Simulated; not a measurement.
# Atoms in RbH

RbH, hexagonal, space group P6₃/mmc (No. 194); a = 4.072 Å and c = 7.236 Å. The picture shows the structure after relaxing cell and atoms with PBEsol.

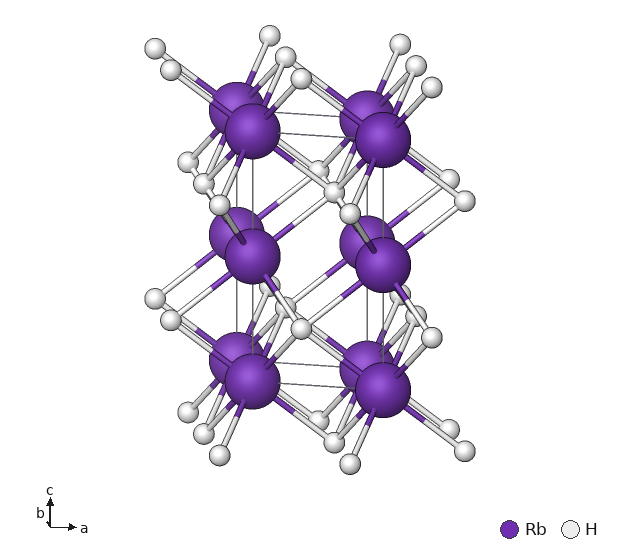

Thin lines mark the conventional cell. Atoms beyond the cell are drawn where they complete the neighbours of those inside.

**By how many H atoms is Rb surrounded, and in which shape?** Six H, at the corners of an octahedron, 2.97 Å away.

**And seen from H: to which atoms is it bound?** To six Rb.

**Which formula do these two numbers give?** Each Rb has 6 bonds to H and each H has 6 to Rb, so there is 6/6 = 1 H for each Rb: RbH.

The structure was constructed for the calculation and doesn't come from an experiment.

Run time: 0.64 s on 4 threads of AMD EPYC 9R45 (Zen 5), shared host (cell relaxation, PBEsol, RbH, 4 atoms, k-mesh 6×6×4, cutoff 420 eV).
